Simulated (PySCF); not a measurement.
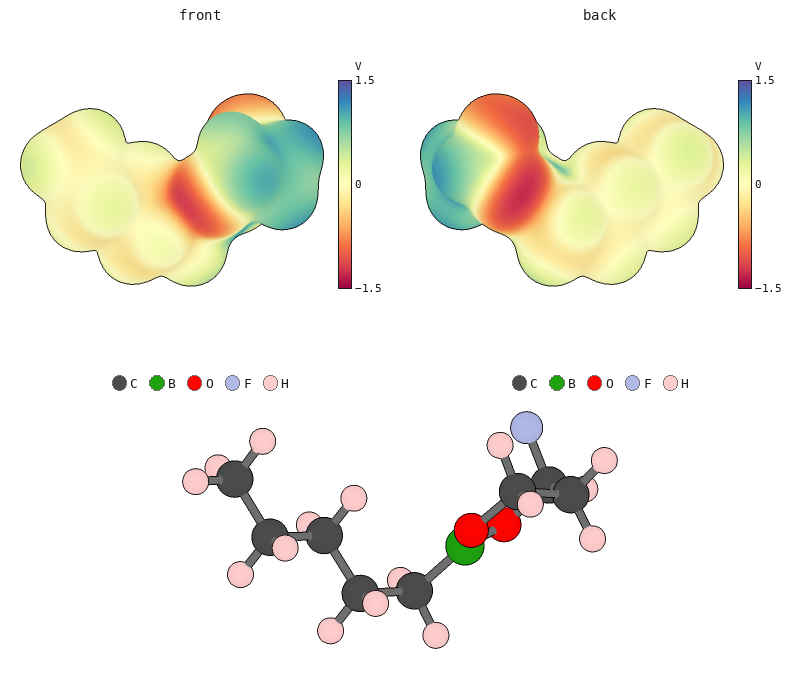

Figure 1: C8H16BFO2 (SMILES CCCCCB1OCC[C@H](F)O1). The molecular electrostatic potential painted on the density surface at 0.002 e/bohr³, seen from the front and from behind; red is negative and blue positive. The bare structure is drawn below in the same view.

Geometry: PBE0-D3(BJ)/def2-SVP.

Level of theory: PySCF, PBE0/pcSseg-1, SCF density, gas phase, non-relativistic.

```tsv
atom	x (Å)	y (Å)	z (Å)
C	-4.0059	0.6940	0.3053
C	-3.1616	-0.4230	-0.2869
C	-1.7741	0.0306	-0.7172
C	-0.9151	-1.0812	-1.3047
C	0.4699	-0.6036	-1.7308
B	1.4088	-0.1439	-0.5597
O	1.2199	-0.6316	0.6961
C	2.0749	-0.2676	1.7586
C	3.4511	0.1092	1.2487
C	3.2964	1.1492	0.1592
F	2.7645	2.2863	0.7195
O	2.4528	0.7162	-0.8437
H	-3.5273	1.1240	1.2001
H	-4.1449	1.5151	-0.4167
H	-5.0050	0.3388	0.6009
H	-3.6846	-0.8638	-1.1545
H	-3.0608	-1.2421	0.4473
H	-1.8694	0.8479	-1.4560
H	-1.2516	0.4695	0.1521
H	-1.4440	-1.5287	-2.1645
H	-0.8115	-1.8861	-0.5568
H	1.0091	-1.4152	-2.2558
H	0.3976	0.2110	-2.4721
H	2.1281	-1.1154	2.4578
H	1.6309	0.5858	2.2979
H	4.0751	0.5096	2.0610
H	3.9656	-0.7697	0.8276
H	4.2565	1.4345	-0.3011
```

Q: Where is the surface potential most negative and most positive?

A: The most negative region (about −1.2 V, or −28 kcal/mol for a unit charge) lies over O12, the most positive (about +1.1 V, or +25 kcal/mol for a unit charge) over H26, H27 and H28. O12 is a likely acceptor of a hydrogen bond.

Q: How polar is the molecule by this calculation?

A: Its dipole moment is 2.64 D.

Run time: the PBE0/pcSseg-1 NMR shielding run behind this (28 atoms in its input) took 47 s of wall time on 2 threads of Intel Xeon 6975P-C, with a peak memory of 2.1 GiB. The host was shared with other jobs.
